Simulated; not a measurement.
# Phonon branches of MoS₂

A single layer of MoS₂ with a hexagonal cell, 3.1 Å from its lowest to its highest nuclei; a = 3.140 Å in the plane. The plot shows phonons computed with PBEsol by linear response on a 6 × 6 × 1 mesh of wavevectors (a plane-wave cutoff of 420 eV and 12 × 12 × 1 k-points). Acoustic and optical branches have colours of their own. The density of states is smoothed a little.

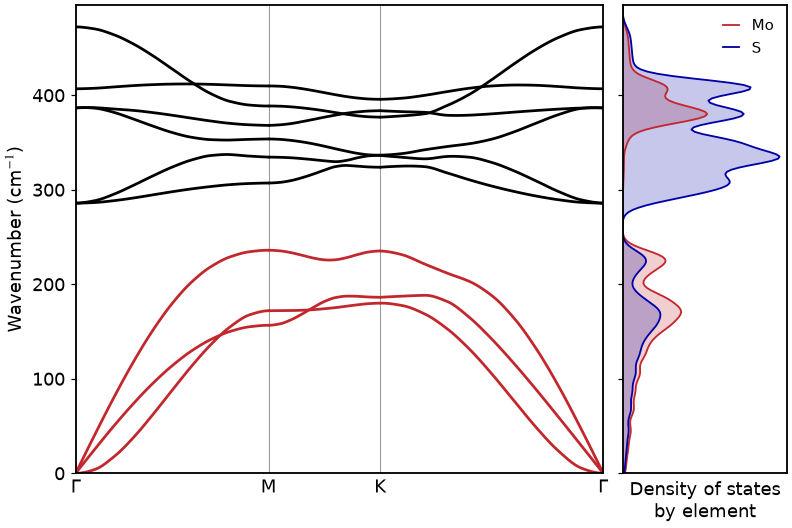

The primitive cell holds three atoms, which makes nine branches: three acoustic ones and six optical ones. The top of the dispersion is 472 cm⁻¹, reached at Γ. A gap from 236 to 286 cm⁻¹ parts the acoustic from the optical branches. Mo has most of the kinetic energy under the gap (about 60 %), S over it (about 80 %). Half of the modes lie below 331 cm⁻¹. With these modes the heat capacity at 300 K is 84 % of the Dulong–Petit value.

```
point                           frequencies (cm⁻¹)
    Γ       0.0 (3×), 286 (2×), 386 (2×), 407, 472
    M  156, 172, 236, 307, 334, 354, 368, 388, 410
    K  180, 186, 235, 324, 336, 336, 377, 384, 396
```

Cost of the run (DFPT phonons, PBEsol, MoS2, 3 atoms, k-mesh 12×12×1, cutoff 420 eV, q-mesh 6×6×1): 4 min of wall time on 8 threads of Arm Neoverse V1, shared host.
